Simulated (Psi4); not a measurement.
# C2H2FS− (SMILES F/C=C/[S-]): M06-L/def2-SVPD

What is the energy change on altering one bond length of C2H2FS− at M06-L/def2-SVPD? 

Program for the calculation: Psi4 1.11.

1 further run of the same task is left out (set aside as unsound or not needed).

### Step 1. The structure to begin with

C2H2FS−: 6 atoms, total charge -1, spin state singlet. SMILES: `F/C=C/[S-]`. The shape is that of a GFN2-xTB optimisation.

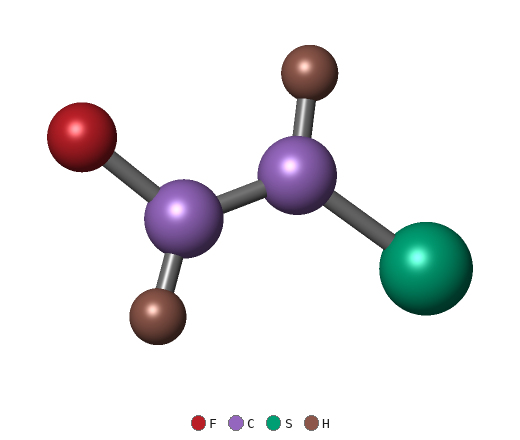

Viewed from a chosen angle; fluorine red, carbon purple, sulfur teal, hydrogen brown.

### Step 2. The energy at M06-L/def2-SVPD

c2h2fs.in

```
memory 1.6 GB

molecule system {
  -1 1
  F      1.396590     0.836690    -0.899160
  C      0.575410    -0.142130    -0.344180
  C     -0.537520     0.173870     0.318660
  S     -1.591510    -0.961100     1.023910
  H      0.960120    -1.131870    -0.523410
  H     -0.803090     1.224540     0.424180
  symmetry c1
  no_reorient
  no_com
}

set basis def2-SVPD
set reference rks
set puream true
set e_convergence 1e-09
set d_convergence 1e-08
set scf_type pk
set dft_radial_points 99
set dft_spherical_points 590

energy('m06-l')
print_variables()
```

Command:

```console
$ psi4 -n 1 c2h2fs.in c2h2fs.out
```

c2h2fs.out:

```text
[...]
  Running in c1 symmetry.
[...]
  Nuclear repulsion =  134.221734828224157
[...]
  Multiplicity = 1
[...]
  Nalpha       = 20
  Nbeta        = 20
[...]
    Number of basis functions: 106
[...]
   @RKS iter   1:  -574.89797094201367   -1.59405e-01   6.58412e-03 ADIIS/DIIS
[...]
   @RKS iter  14:  -575.19226881517079   -4.54747e-12   2.86568e-09 DIIS
[...]
    Orbital Energies [Eh]
    ---------------------
    Doubly Occupied:
       1A    -88.235294     2A    -24.335425     3A     -9.929454
       4A     -9.890760     5A     -7.628795     6A     -5.544257
       7A     -5.536062     8A     -5.534482     9A     -0.987734
      10A     -0.552385    11A     -0.426762    12A     -0.340989
      13A     -0.292246    14A     -0.235753    15A     -0.230525
      16A     -0.158814    17A     -0.123618    18A     -0.086725
      19A      0.021525    20A      0.031721
[...]
  @RKS Final Energy:  -575.19226881517079
   => Energetics <=
    Nuclear Repulsion Energy =            134.2217348282241574
    One-Electron Energy =               -1068.2179995896940454
    Two-Electron Energy =                 406.7143964890839243
    DFT Exchange-Correlation Energy =     -47.9104005427848350
    Empirical Dispersion Energy =           0.0000000000000000
    VV10 Nonlocal Energy =                  0.0000000000000000
    Total Energy =                       -575.1922688151707916
[...]
 Multipole Moments:
 ------------------------------------------------------------------------------------
     Multipole            Electronic (a.u.)      Nuclear  (a.u.)        Total (a.u.)
 ------------------------------------------------------------------------------------
 L = 1.  Multiply by 2.5417464519 to convert [e a0] to [Debye]
 Dipole X            :         25.3589374          -23.6413809            1.7175565
 Dipole Y            :         15.3392209          -14.2944175            1.0448034
 Dipole Z            :        -16.2935109           15.1891840           -1.1043269
 Magnitude           :                                                    2.2937202
[...]
```

It took 71 s on 1 thread of Intel Xeon Platinum 8259CL at 2.50GHz (Skylake/Cascade Lake), shared host; peak memory 0.65 GiB.

### Step 3. The distorted shape: energy and forces at M06-L/def2-SVPD

input.json

```json
{
 "schema_name": "qcschema_input",
 "schema_version": 1,
 "molecule": {
  "schema_name": "qcschema_molecule",
  "schema_version": 2,
  "symbols": ["F", "C", "C", "S", "H", "H"],
  "geometry": [2.93796665, 1.90286539, -1.89909728, 1.38616136, 0.05316367, -0.85033707, -0.71697154, 0.65031712, 0.40224899, -3.00751802, -1.81621578, 1.93490948, 2.11315789, -1.81717387, -1.18903269, -1.21882611, 2.63579567, 0.60165289],
  "molecular_charge": -1,
  "molecular_multiplicity": 1,
  "fix_symmetry": "c1",
  "fix_com": true,
  "fix_orientation": true
 },
 "driver": "gradient",
 "model": {
  "method": "m06-l",
  "basis": "def2-SVPD"
 },
 "keywords": {
  "puream": true,
  "e_convergence": 1e-09,
  "d_convergence": 1e-08,
  "scf_type": "pk",
  "dft_radial_points": 99,
  "dft_spherical_points": 590,
  "scf_properties": ["MULLIKEN_CHARGES", "MAYER_INDICES", "LOWDIN_CHARGES"]
 }
}
```

Command:

```console
$ psi4 --qcschema input.json -n 1 --memory 1600MB
```

stdout:

```text
[...]
  Running in c1 symmetry.
[...]
  Nuclear repulsion =  127.213373255539111
[...]
  Multiplicity = 1
[...]
  Nalpha       = 20
  Nbeta        = 20
[...]
    Number of basis functions: 106
[...]
   @RKS iter   1:  -574.92130023666482   -4.13465e-01   6.08002e-03 DIIS/ADIIS
[...]
   @RKS iter  14:  -575.17789906814210   -2.61480e-12   4.23717e-09 DIIS
[...]
  @RKS Final Energy:  -575.17789906814210
   => Energetics <=
    Nuclear Repulsion Energy =            127.2133732555391106
    One-Electron Energy =               -1053.9360726180207166
    Two-Electron Energy =                 399.3525014081333211
    DFT Exchange-Correlation Energy =     -47.8077011137937262
    Empirical Dispersion Energy =           0.0000000000000000
    VV10 Nonlocal Energy =                  0.0000000000000000
    Total Energy =                       -575.1778990681420964
[...]
 Multipole Moments:
 ------------------------------------------------------------------------------------
     Multipole            Electronic (a.u.)      Nuclear  (a.u.)        Total (a.u.)
 ------------------------------------------------------------------------------------
 L = 1.  Multiply by 2.5417464519 to convert [e a0] to [Debye]
 Dipole X            :         18.5854720          -16.7691178            1.8163542
 Dipole Y            :          7.9001163           -6.8941574            1.0059588
 Dipole Z            :        -11.7533818           10.5907679           -1.1626139
 Magnitude           :                                                    2.3796569
[...]
  Mulliken Charges: (a.u.)
   Center  Symbol    Alpha    Beta     Spin     Total
       1     F     4.77196  4.77196  0.00000 -0.54392
       2     C     2.60720  2.60720  0.00000  0.78559
       3     C     2.97521  2.97521  0.00000  0.04958
       4     S     8.44016  8.44016  0.00000 -0.88031
       5     H     0.61315  0.61315  0.00000 -0.22631
       6     H     0.59232  0.59232  0.00000 -0.18464
   Total alpha = 20.00000, Total beta = 20.00000, Total charge = -1.00000
  Lowdin Charges: (a.u.)
   Center  Symbol    Alpha    Beta     Spin     Total
[...]
  -Total Gradient:
     Atom            X                  Y                   Z
    ------   -----------------  -----------------  -----------------
       1        0.001324297164     0.001891341554    -0.000921407779
       2        0.003320118941    -0.008273609960    -0.001653830463
       3        0.034915031553     0.043394044927    -0.023676424190
       4       -0.037831028016    -0.040601893481     0.025288672231
       5       -0.003762704253     0.007698238304     0.001937352124
       6        0.001989910703    -0.004068198835    -0.000949349592
[...]
```

The result, in JSON:

```text
{
 "driver": "gradient",
 "model": {
  "method": "m06-l",
  "basis": "def2-SVPD"
 },
 "success": true,
 "return_result": [0.0013242971639369494, 0.001891341553518916, -0.0009214077792492337, 0.0033201189407291165, -0.008273609960020911, -0.0016538304625489941, 0.03491503155348358, 0.04339404492677354, -0.023676424189889106, -0.03783102801634716, -0.04060189348052809, 0.025288672230677392, -0.0037627042532026173, 0.007698238303898264, 0.0019373521239747157, 0.001989910702913697, -0.004068198834996206, -0.0009493495922352282],
 "properties": {
  "calcinfo_nbasis": 106,
  "calcinfo_nmo": 106,
  "calcinfo_nalpha": 20,
  "calcinfo_nbeta": 20,
  "calcinfo_natom": 6,
  "nuclear_repulsion_energy": 127.21337325553911,
  "return_energy": -575.1778990681421,
  "return_gradient": [0.0013242971639369494, 0.001891341553518916, -0.0009214077792492337, 0.0033201189407291165, -0.008273609960020911, -0.0016538304625489941, 0.03491503155348358, 0.04339404492677354, -0.023676424189889106, -0.03783102801634716, -0.04060189348052809, 0.025288672230677392, -0.0037627042532026173, 0.007698238303898264, 0.0019373521239747157, 0.001989910702913697, -0.004068198834996206, -0.0009493495922352282],
  "scf_one_electron_energy": -1053.9360726180207,
  "scf_two_electron_energy": 399.3525014081333,
  "scf_xc_energy": -47.807701113793726,
  "scf_dipole_moment": [1.8163541997410348, 1.0059588261301409, -1.1626138889454811],
  "scf_total_energy": -575.1778990681421,
  "scf_total_gradient": [0.0013242971639369494, 0.001891341553518916, -0.0009214077792492337, 0.0033201189407291165, -0.008273609960020911, -0.0016538304625489941, 0.03491503155348358, 0.04339404492677354, -0.023676424189889106, -0.03783102801634716, -0.04060189348052809, 0.025288672230677392, -0.0037627042532026173, 0.007698238303898264, 0.0019373521239747157, 0.001989910702913697, -0.004068198834996206, -0.0009493495922352282],
  "scf_iterations": 14
 }
}
```

Wall time 81 s (1 thread of Intel Xeon Platinum 8259CL at 2.50GHz (Skylake/Cascade Lake), shared host); peak memory 0.66 GiB.

### Step 4. Outcome

At M06-L/def2-SVPD:

```
                                                              quantity          value
                                             first shape: total energy  -575.19227 Eh
                                              first shape: HOMO energy        0.86 eV
                                              first shape: LUMO energy        4.81 eV
    first shape: HOMO–LUMO gap (to an unbound level, set by the basis)        3.95 eV
                                         distorted shape: total energy  -575.17790 Eh
                                          distorted shape: HOMO energy        0.65 eV
                                          distorted shape: LUMO energy        4.45 eV
distorted shape: HOMO–LUMO gap (to an unbound level, set by the basis)        3.80 eV
                             distorted shape: largest force on an atom     3.136 eV/Å
     energy change with the C3–S4 bond stretched from 1.702 to 1.957 Å       0.391 eV
```

With the C3–S4 bond stretched from 1.702 to 1.957 Å the energy rises by 0.39 eV (9.0 kcal/mol). The first shape isn't relaxed at this level, so the change isn't measured from a minimum. The HOMO (first shape) lies at positive energy, 0.86 eV, as semi-local functionals often give for anions; only total energies tell whether the electron is bound. Mulliken charges (distorted shape) run from -0.88 on S4 to +0.79 on C2; in a basis this large or diffuse they mean little. The HOMO (distorted shape) lies at positive energy, 0.65 eV, as semi-local functionals often give for anions; only total energies tell whether the electron is bound.
